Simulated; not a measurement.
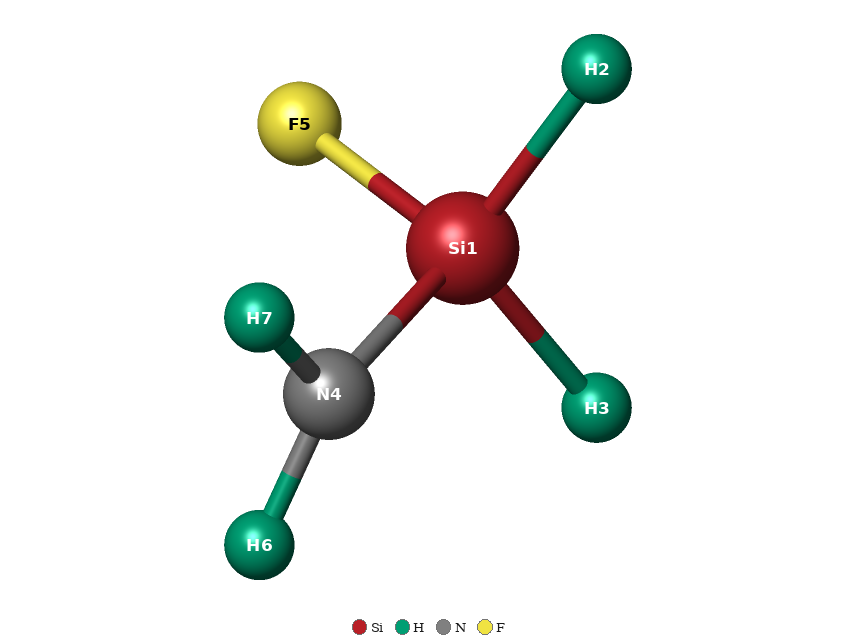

Harmonic vibrations computed with RKS PBE0-D4/def2-TZVP at a stationary point of the same level.

Q: How many imaginary frequencies does it have?

A: A minimum: no imaginary frequency, and the lowest mode lies at 267 cm⁻¹.

Q: How many vibrational modes are there, and where do they lie?

A: 15 modes: 267, 295, 381, 561, 801, 828, 899, 904, 941, 963, 1585, 2256, 2262, 3616, 3711 cm⁻¹.

The PBE0-D4/def2-TZVP vibrational analysis behind this (7 atoms in its input) took 12 s of wall time on 8 threads of Arm Neoverse V2. The host was shared with other jobs. The program was a development build.
